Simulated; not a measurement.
ThCo: geometry relaxation (part 1 of 2)

The run: geometry relaxation of ThCo (Cmcm, 4 atoms in the cell). Method and program: DFT PBE, spin-orbit coupling, plane waves, PAW.

The run did not end well. It belongs to a series of runs on one base structure; here: volume × 0.980. Figures and captions count atoms from 1; the log counts them from 0 in places.

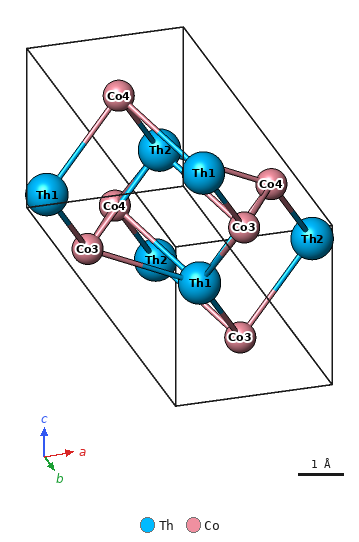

*The structure as given in the input (ball-and-stick view of the cell 2 times as large as that of the calculation, set on its symmetry axes, seen at an oblique angle; atoms are numbered from 1 in the order of the input). An atom can appear more than once, as a periodic image.*

## Input
```yaml
crystal:
  lattice:
    - [1.852781034, -5.4872173194, 0.0]
    - [1.852781034, 5.4872173194, 0.0]
    - [0.0, 0.0, 3.9710176251]
  atoms:
    - { symbol: Th, position: [0.8655908844, 0.1344091156, 0.25] }
    - { symbol: Th, position: [0.1344091156, 0.8655908844, 0.75] }
    - { symbol: Co, position: [0.5914872384, 0.4085127616, 0.25], spin: 0.05, spin_axis: [0.0, 0.0, 1.0] }
    - { symbol: Co, position: [0.4085127616, 0.5914872384, 0.75], spin: 0.05, spin_axis: [0.0, 0.0, 1.0] }
basis:
  ecutwfc: 420
  ecutrho_ratio: 4
kpoints:
  mp_grid: { grid: [10, 10, 8] }
hamiltonian:
  xc: pbe
scf:
  occupations: { method: gaussian, width: 0.05 }
output:
  forces: true
  stress: true
  eigenvalues: true
  populations: true
magnetization:
  noncollinear: true
  spin_orbit: true
relax:
  f_tol: 0.01
  max_steps: 40
  cell: { stress_tol: 0.1, fix: [volume] }
```

Hardware: 4 threads of Arm Neoverse V2, 24 GiB of memory available, shared host.

Run as:
```bash
dft run input.yaml --threads 4 --pin off --max-ram 8192MiB --backend cpu --events-out ev --progress --plain --runs-dir out
```

## Output
```
Th: projections on atomic orbitals take those of the free atom [Xe 4f14 5d10] 5f0 6s2 6p6 6d2 7s2, of charge +0.00 (hamiltonian.pseudopotentials.projection_atoms); the dataset's partial waves leave at most 4.1e-5 of an orbital's norm unspanned inside its sphere
Engine: dft, aarch64-unknown-linux-gnu
Pseudopotentials: kind: paw_fr
Pseudopotential: Th, paw_fr, valence charge 12, recommended cutoff 420 eV (normal), Th.paw#standard-fr
Pseudopotential: Co, paw_fr, valence charge 17, recommended cutoff 420 eV (normal), Co.paw#standard-fr
Functional definition: PBE
  parameter kappa = 0.804
  parameter beta = 0.06672455060314922
  exchange = pbe_x(kappa = kappa, mu = beta*pi^2/3)
  correlation = pbe_c(beta = beta)
Crystal: 4 atoms, lattice volume = 80.744 Å³
Basis set: ecut = 420 eV, 1585 PW (Γ), exchange–correlation on 80×80×54 points (8 copies of the dense FFT grid, shifted against one another)
Bands: 70, of which v1, the nominal top of the filled ones, is band 58 counted from 1 (57 counted from 0)
Symmetry: 4 space group operations + 4 with time reversal
Magnetic group: BNS 63.462 (UNI 560), of the structure as read, at distance tolerance 4.3e-5 Å
k-points: 155 of 800 (time reversal used)
Projection manifold: j_resolved (fully-relativistic pseudo-atomic orbitals)
Non-local potential: Th, projectors of the file, l = 0: 3, l = 1: 4, l = 2: 4, l = 3: 6
Non-local potential: Co, projectors of the file, l = 0: 3, l = 1: 4, l = 2: 6, l = 3: 2
PAW form: soft (Blöchl's): semilocal exchange-correlation on the pseudo side does not see the compensation charge
PAW one-centre angular grid: Th, 590 points (default); XC on 64 Gauss nodes
PAW one-centre angular grid: Co, 590 points (default); XC on 64 Gauss nodes
Initial density: superposition of atomic densities (chi_scale 0.1, normalization cell)
Starting moments: Σ|m| = 0.1 μB on 2 of 4 sites
Initial wavefunctions: pseudopotential atomic-orbital guess
Functional: x = pbe(κ = 0.804, μ = 0.2195149727645171), c = pbe(β = 0.06672455060314922)
```

The PBE fixed-volume relaxation with spin-orbit coupling behind this (4 atoms in its input) was stopped at its time limit after 3.3 min of wall time on 4 threads of Arm Neoverse V2. The machine was shared, and the program was a development build.
